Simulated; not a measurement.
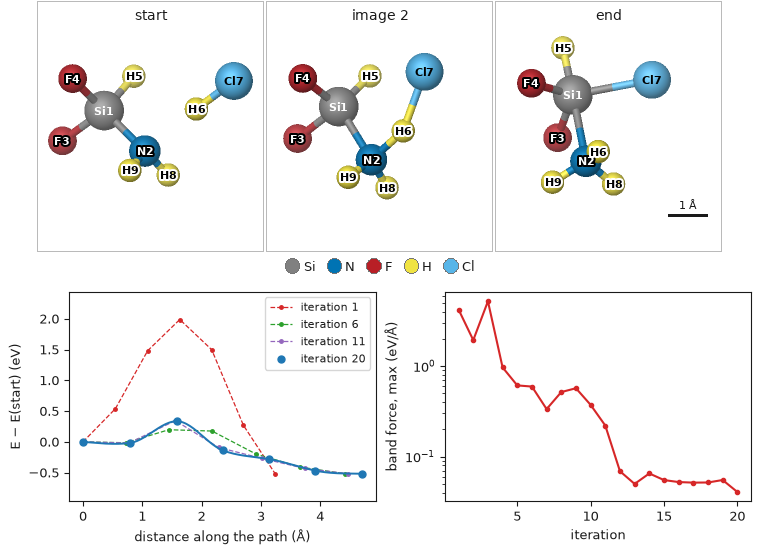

A nudged-elastic-band calculation for SiNH4ClF2. Images are numbered from 0 (start) to 6 (end). The plot follows the band through its iterations. Style: ball-and-stick. Shown at a tilt.

The calculation used RKS PBE0-D4/def2-SVP. Set-up: 5 movable images; climbing image.

**How did the profile develop, and is the result final?**

The run is converged, with reservations. The band converged in 20 iterations. The largest component of the band force went from 4.2 to 0.041 eV/Å. The climbing image converged on the top of the path. The largest force component is 1.00 eV/Å at the start and 0.74 eV/Å at the end; unless such forces sit on atoms held in place, that end is no minimum, and the barrier measured from it can be far off. The first iteration put the highest image at 1.99 eV. The highest point, image 2, lies 0.34 eV above the start and 0.85 eV above the end; the end is at −0.52 eV relative to the start.

Time and hardware: the run behind this (9 atoms in its input) took 1.9 min (wall time) on 4 threads of Arm Neoverse V2. The command was `dft run in.yaml --threads 4 --pin off --events-out ev --progress --plain --max-ram 9574MiB`. The host was shared with other jobs. The program was a development build.
